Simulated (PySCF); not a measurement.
# Run report: C3H12AsGa, NMR shielding calculation

System: C3H12AsGa, SMILES CC[CH2][GaH2-][AsH3+].
Method: GIAO PBE0/pcSseg-1 NMR shielding, non-relativistic, gas phase (PySCF 2.14.0).

The geometry comes from this level: GFN2-xTB, NEB image 7 of 0 to 8. It belongs to a series of runs on one base structure; here: NEB image 7 of 0 to 8. Figures and captions count atoms from 1; the log counts them from 0 in places.

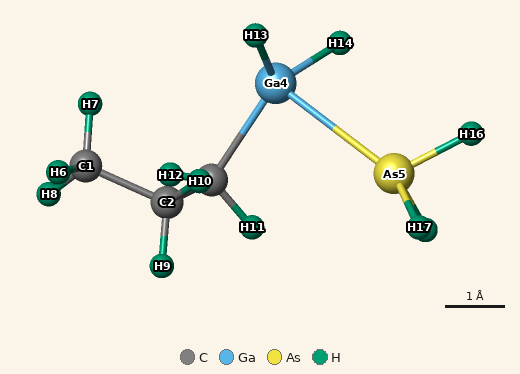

The structure (ball-and-stick view, seen at a tilt; atoms are numbered from 1 in the order of the input). Sticks mark near contacts.

The input:
```
{"job": {"kind": "nmr", "xc": "PBE0", "basis": "pcSseg-1", "pop": false}, "charge": 0, "multiplicity": 1}
C     -2.197800     0.280900     1.368600
C     -1.370900    -0.105000     0.149900
C     -0.428700     1.042100    -0.255700
Ga     1.350000     0.681200     0.664100
As     2.113700    -1.241800    -1.294200
H     -2.722500    -0.581400     1.774500
H     -1.542700     0.691500     2.141300
H     -2.934500     1.036900     1.101500
H     -2.040000    -0.377500    -0.670800
H     -0.773200    -0.999500     0.399000
H     -0.265800     1.028300    -1.344800
H     -0.907300     2.002700    -0.038600
H      1.406400    -0.353900     1.851200
H      2.713400     1.461200     0.434700
H      2.116600    -0.558700    -2.621500
H      3.586300    -1.437200    -1.390500
H      1.890100    -2.557900    -1.979800
```

The first line tells a small driver script what to run in PySCF; the rest is the geometry in Å.

Launched with:
```bash
OMP_NUM_THREADS=1 python <driver script> task.json out
```

Log:
```
coarse grid: 59952 points
cycle   1  E = -4280.9830023269  dE = -1.351e+00  |g| = 1.202e+00  |ddm| = 3.570e+00
cycle   2  E = -4280.9225479843  dE =  6.045e-02  |g| = 1.259e+00  |ddm| = 1.231e+00
cycle   3  E = -4281.0901745166  dE = -1.676e-01  |g| = 1.605e-01  |ddm| = 8.279e-01
cycle   4  E = -4281.0940130728  dE = -3.839e-03  |g| = 4.650e-02  |ddm| = 1.434e-01
cycle   5  E = -4281.0943616487  dE = -3.486e-04  |g| = 7.360e-03  |ddm| = 3.918e-02
cycle   6  E = -4281.0943742754  dE = -1.263e-05  |g| = 2.184e-03  |ddm| = 9.017e-03
cycle   7  E = -4281.0943753005  dE = -1.025e-06  |g| = 4.305e-04  |ddm| = 2.284e-03
final grid: 124456 points
cycle   8  E = -4281.0943248567  dE = -6.181e-08  |g| = 5.422e-04  |ddm| = 2.045e-03
cycle   9  E = -4281.0943248213  dE =  3.540e-08  |g| = 7.001e-04  |ddm| = 1.114e-03
cycle  10  E = -4281.0943249143  dE = -9.299e-08  |g| = 3.702e-05  |ddm| = 6.030e-04
cycle  11  E = -4281.0943249146  dE = -3.129e-10  |g| = 1.096e-05  |ddm| = 4.614e-05
```

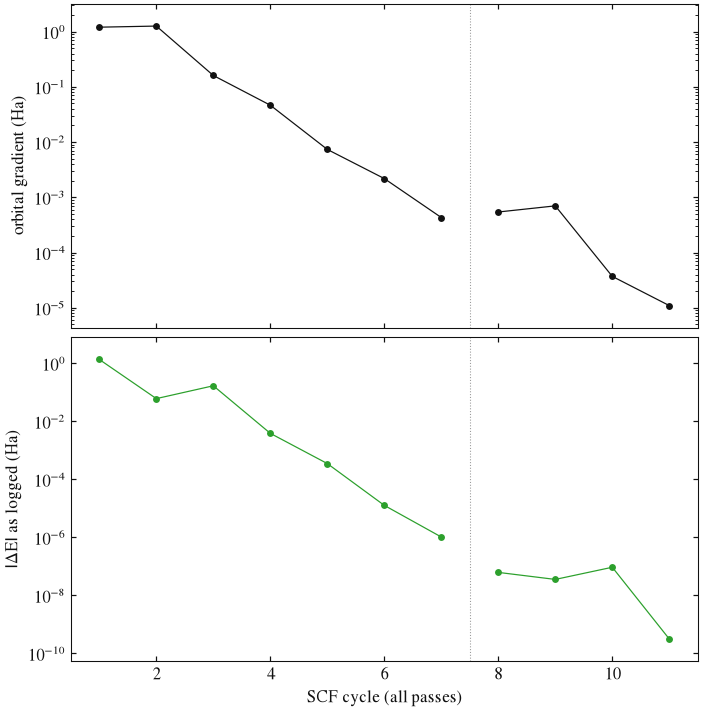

Convergence of the self-consistent field: orbital gradient and size of the energy change against the SCF cycle. The dotted line marks the change from a coarse to the final integration grid. The first 7 cycles use a coarse grid, the final grid takes over at cycle 8, and the field converges after 11 cycles in all.

```
converged SCF energy = -4281.0943249146

GIAO shielding tensors (ppm)
atom      isotropic    diamagn.    paramagn.     s11        s22        s33       span
  0 C      167.065     246.832     -79.767    150.933    162.826    187.436     36.503
  1 C      161.209     247.726     -86.516    150.637    159.483    173.509     22.872
  2 C      166.640     251.536     -84.895    148.018    169.933    181.969     33.951
  3 Ga    1353.193    2637.326   -1284.133   1220.993   1398.390   1440.195    219.203
  4 As    1922.118    2875.495    -953.378   1873.115   1938.768   1954.470     81.355
  5 H       30.468      28.594       1.874     25.561     27.424     38.419     12.858
  6 H       30.697      30.093       0.604     26.313     30.883     34.896      8.583
  7 H       30.657      29.068       1.589     26.511     28.171     37.290     10.779
  8 H       29.816      31.545      -1.729     24.577     28.643     36.230     11.653
  9 H       29.911      32.426      -2.515     24.170     31.696     33.867      9.698
 10 H       30.474      32.620      -2.146     26.404     29.012     36.005      9.601
 11 H       31.118      31.980      -0.862     26.187     29.931     37.236     11.049
 12 H       26.311      28.487      -2.177     20.799     23.007     35.125     14.326
 13 H       25.965      28.089      -2.124     18.791     22.961     36.143     17.352
 14 H       29.166      29.162       0.004     22.065     23.486     41.947     19.883
 15 H       29.087      27.982       1.105     21.564     22.722     42.974     21.410
 16 H       28.795      28.104       0.691     21.559     22.384     42.443     20.884
```

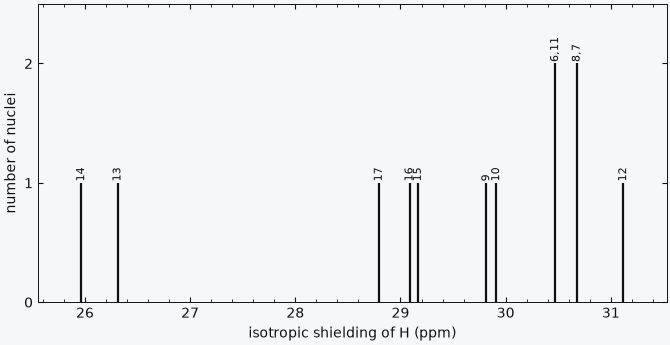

Isotropic shieldings of the hydrogen nuclei in this fixed geometry, labelled by atom number; shielding grows to the right, so chemical shift grows to the left. The least shielded is H14 (26.0 ppm), the most shielded H12 (31.1 ppm).

Results in brief:

```tsv
quantity	value
outcome	converged
total energy	−4281.094325 hartree
HOMO	−7.27 eV
LUMO	−0.90 eV
dipole moment	2.51 D
isotropic shielding, C	161.2 to 167.1 ppm
isotropic shielding, Ga	1353.2 ppm
isotropic shielding, As	1922.1 ppm
isotropic shielding, H	26.0 to 31.1 ppm
hardware	1 CPU thread, shared host
wall time	76 s
peak memory	0.92 GiB
```

Notes:

Spin–orbit coupling is left out, which matters for the heavy atoms.

Hardware: one thread of Intel Xeon at 2.5 GHz. The machine was shared with other jobs.
